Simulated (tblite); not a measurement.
## Frequency calculation, with input and output: C2H5ClSi

- system: C2H5ClSi
- method: GFN1-xTB, R-SCC (tblite 0.8.0)

The geometry was optimised with GFN1-xTB.

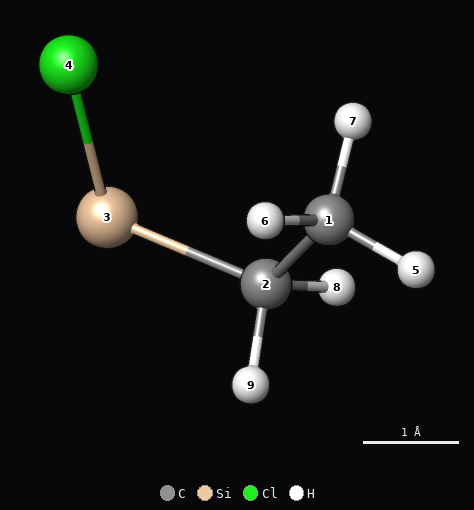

**Figure 1.** The structure (ball-and-stick view, seen at a tilt; atoms are numbered from 1 in the order of the input). Bond lengths as drawn: Cl–Si 2.05 Å, C–C 1.54 Å, C–H 1.09 to 1.10 Å and C–Si 1.96 Å.

**Input (calc.py)**
```python
"""GFN1-xTB harmonic vibrations"""
import json
import numpy as np
from tblite.interface import Calculator
from tblite.interface import symbols_to_numbers
from ase.data import atomic_masses

symbols = list(map(str, np.loadtxt("start.xyz", skiprows=2, usecols=0, dtype=str, ndmin=1)))
numbers = np.array(symbols_to_numbers(symbols))
positions = np.loadtxt("start.xyz", skiprows=2, usecols=(1, 2, 3), ndmin=2) / 0.5291772

calc = Calculator("GFN1-xTB", numbers, positions, charge=0, uhf=0)
calc.set("verbosity", 0)
calc.set("accuracy", 0.01)
res = calc.singlepoint()
h = 0.005  # bohr
n = positions.size
H, D = np.zeros((n, n)), np.zeros((n, 3))
for a in range(n):
    g, d = [], []
    for sign in (1, -1):
        x = positions.ravel().copy()
        x[a] += sign * h
        calc.update(x.reshape(-1, 3))
        y = calc.singlepoint()
        g.append(y.get('gradient').ravel())
        d.append(y.get('dipole'))
    H[a], D[a] = (g[0] - g[1]) / (2 * h), (d[0] - d[1]) / (2 * h)
mass = np.repeat(atomic_masses[numbers], 3)
H = (H + H.T) / 2 / np.sqrt(np.outer(mass, mass))
# project out translations and rotations
com = positions - atomic_masses[numbers] @ positions / atomic_masses[numbers].sum()
T = [np.tile(v, len(numbers)) for v in np.eye(3)] + [np.cross(com, v).ravel() for v in np.eye(3)]
U, sv, _ = np.linalg.svd((np.array(T) * np.sqrt(mass)).T)
Q = U[:, (sv > 1e-3 * sv.max()).sum():]
w, V = np.linalg.eigh(Q.T @ H @ Q)
freq = np.sign(w) * np.sqrt(np.abs(w)) * 5140.487
inten = (((Q @ V).T / np.sqrt(mass)) @ D) ** 2
inten = inten.sum(axis=1) * 974.88
print(f"E = {res.get('energy'):.8f} Eh, max gradient {np.abs(res.get('gradient')).max():.2e} Eh/bohr")
print("mode   frequency/cm^-1   IR/(km/mol)")
for i, (v, s) in enumerate(zip(freq, inten), 1):
    print(f"{i:4d} {v:14.2f} {s:14.3f}")
zpe = freq[freq > 0].sum() / 2 / 219474.63
print(f"imaginary modes: {(freq < -10).sum()}, zero-point energy {zpe:.6f} Eh = {zpe * 2625.4996:.4f} kJ/mol")
out = {k: np.asarray(res.get(k)).tolist() for k in ("energy", "gradient", "charges", "dipole", "orbital-energies", "orbital-occupations")}
out.update(symbols=symbols, positions=(positions * 0.529177210903).tolist(), frequencies=freq.tolist(), intensities=inten.tolist(), zpe=zpe)
json.dump(out, open("results.json", "w"))
```

**File start.xyz**
```
9

C      0.394312     0.854873     0.103570
C     -0.715639    -0.141446    -0.287030
Si    -0.448541    -2.071952    -0.066182
Cl     1.450067    -2.189225     0.706185
H      0.072448     1.880948    -0.087233
H      1.302444     0.669022    -0.472500
H      0.640264     0.765446     1.163106
H     -1.627989     0.139886     0.263839
H     -0.978966     0.045947    -1.340855
```

Hardware: 1 thread of Intel Xeon @ 2.50GHz (Skylake/Cascade Lake), 189 GiB of memory available, shared host.

Launched with:
```bash
python calc.py
```

**What the program printed**
```
E = -13.02487055 Eh, max gradient 2.95e-05 Eh/bohr
mode   frequency/cm^-1   IR/(km/mol)
   1         -41.45          0.000
   2         141.84          2.504
   3         186.71          0.392
   4         302.62         27.794
   5         511.22         41.645
   6         520.95        154.560
   7         551.61        206.224
   8         914.03          0.215
   9         971.12         18.937
  10        1032.79         37.017
  11        1220.69          3.062
  12        1250.58         24.299
  13        1394.44          4.806
  14        1444.96          9.872
  15        1489.43         10.186
  16        1491.04          6.213
  17        2914.03         20.373
  18        2918.54         27.022
  19        3021.61         27.614
  20        3055.49         24.951
  21        3065.97         26.522
imaginary modes: 1, zero-point energy 0.064699 Eh = 169.8677 kJ/mol
```

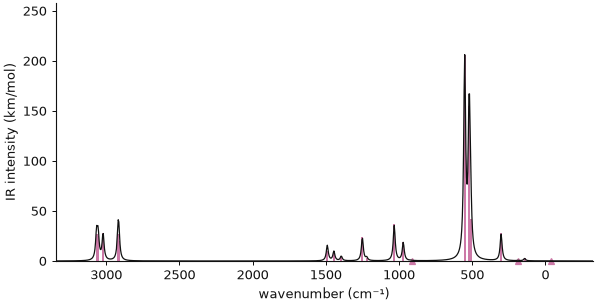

**Figure 2.** Harmonic infrared spectrum, unscaled: sticks (degenerate modes added up, dark ones marked on the axis) with a Lorentzian envelope of 16 cm⁻¹ full width, scaled to the tallest stick; imaginary modes are drawn at negative wavenumbers. 21 modes from 41i to 3066 cm⁻¹, 1 imaginary beyond 8i (41i cm⁻¹): not a clean minimum; so soft a mode can be a shallow saddle, an incomplete relaxation or noise of the force constants. The strongest line is at 552 cm⁻¹ (206 km/mol).

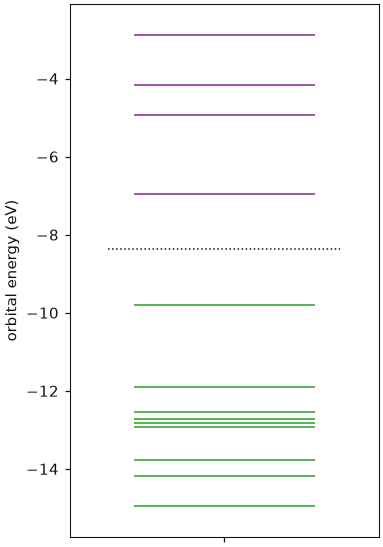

**Figure 3.** Orbital energies near the frontier; the dotted line parts filled from empty levels, and levels within 0.02 eV of each other stand side by side. Highest filled −9.80 eV, lowest empty −6.95 eV, 2.85 eV apart.

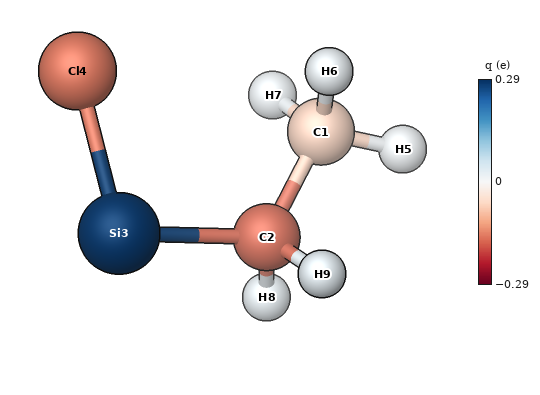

**Figure 4.** Mulliken charges, as the colour of each atom (ball-and-stick view, seen at a tilt; atoms are numbered from 1 in the order of the input). By element: C −0.16 to −0.07, Si +0.28, Cl −0.15 and H +0.01 to +0.03 e.

**Key numbers**

```csv
quantity,value
outcome,converged
total energy,−13.024871 hartree
basis functions,36
largest force,0.002 eV/Å
HOMO,−9.80 eV
LUMO,−6.95 eV
zero-point energy,0.064699 hartree
dipole moment,1.92 D
"wavenumbers, lowest and highest",41i and 3066 cm⁻¹
wall time,1.1 s
peak memory,0.068 GiB
```
